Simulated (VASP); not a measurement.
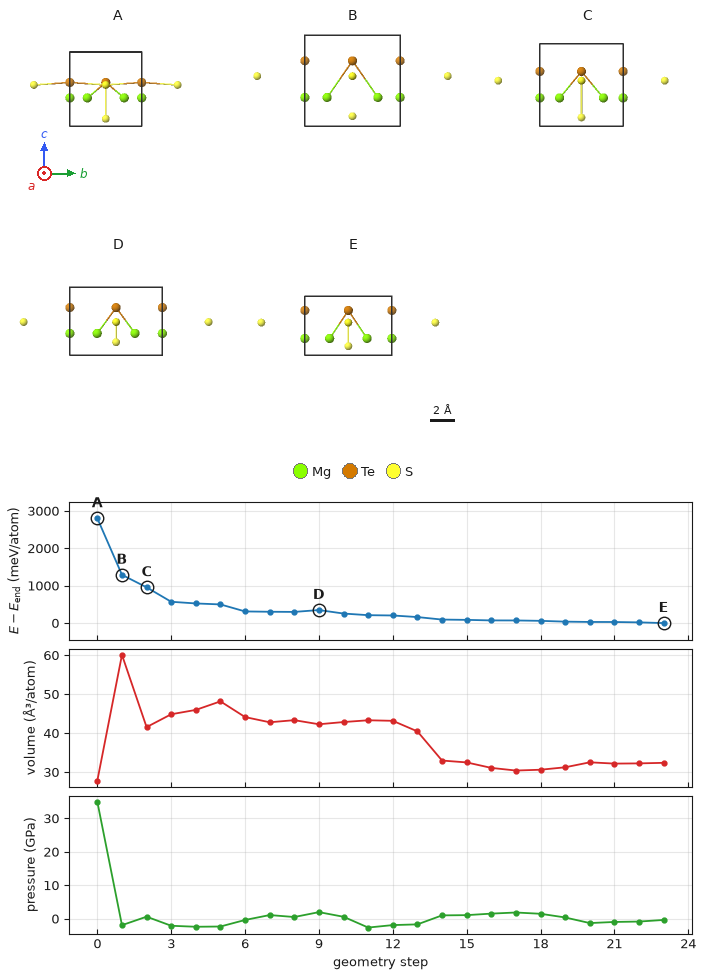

Frames of a relaxation of a crystal of Mg2TeS (a generated structure, set up in P4mm), marked on the history of the run. A ball-and-stick model of the cell of the calculation, seen along the a axis.

The run lets cell and atoms move.

The calculation used VASP, Kohn-Sham DFT of a periodic cell, PBE, VASP PAW PBE potentials, recommended.

The input:
```
  ALGO = Fast
  EDIFF = 1E-4
  EDIFFG = -0.08
  ENCUT = 520
  GGA = PE
  IBRION = 2
  ISIF = 3
  ISMEAR = 0
  LASPH = T
  LCHARG = F
  LREAL = F
  LWAVE = F
  NELM = 60
  NSW = 24
  PREC = Normal
  SIGMA = 0.15
```

Launched with:
```bash
cat potpaw_PBE.64/Mg/POTCAR potpaw_PBE.64/Te/POTCAR potpaw_PBE.64/S/POTCAR > POTCAR
mpirun -np 1 vasp_std > vasp.out
```

Describe the path.

Answer. The relaxation stopped without meeting its thresholds, so the last structure isn't shown to be converged. The largest moves relative to the cell, 0.84 Å, are those of Te atoms. By element the largest moves are Te 0.84 Å, Mg 0.57 Å, S 0.26 Å. Cell: a = b 5.999 → 7.264 Å (+21.1 %), c 6.190 → 4.913 Å (−20.6 %). Volume +16.3 %. Near-neighbour distances that change, for instance: Mg–Te 5.141 → 3.010 Å, Mg–Mg 2.065 → 2.928 Å, S–S 2.827 → 1.968 Å, Mg–Te 2.006 → 2.812 Å. New bonds form, among them: Mg–Te (5.14 → 3.01 Å). Bond angles that change, for instance: Mg–Te–Mg 100.3° → 67.4°. The space group stays P4mm (No. 99). The energy falls by 2802 meV per atom in 23 geometry steps. The largest force component goes from 17 to 0.35 eV/Å. The pressure goes from 34.95 to −0.35 GPa. The volume changes by over a tenth within one run on a fixed set of plane waves, so the end point should be relaxed again from the new cell. It ran on 1 thread of Intel(R) Xeon(R) Platinum 8488C (Sapphire Rapids), with other jobs on the host. From step 0 to 1: Te atoms move most (0.98 Å), volume +115.8 %, energy −1511 meV per atom. From step 1 to 2: Te atoms move most (0.37 Å), volume −30.8 %, energy −335 meV per atom. From step 2 to 9: an S atom moves most (0.48 Å), volume +1.8 %, energy −608 meV per atom. From step 9 to 23: an S atom moves most (0.32 Å), volume −23.4 %, energy −349 meV per atom.

Limits of the set-up: layers or molecules are held without a dispersion correction, so their spacing is unreliable.

The PBE cell relaxation behind this (8 atoms in its input) lasted 6.3 min of wall time on one MPI rank of Intel Xeon Platinum 8488C (Sapphire Rapids). The machine was shared with other jobs.
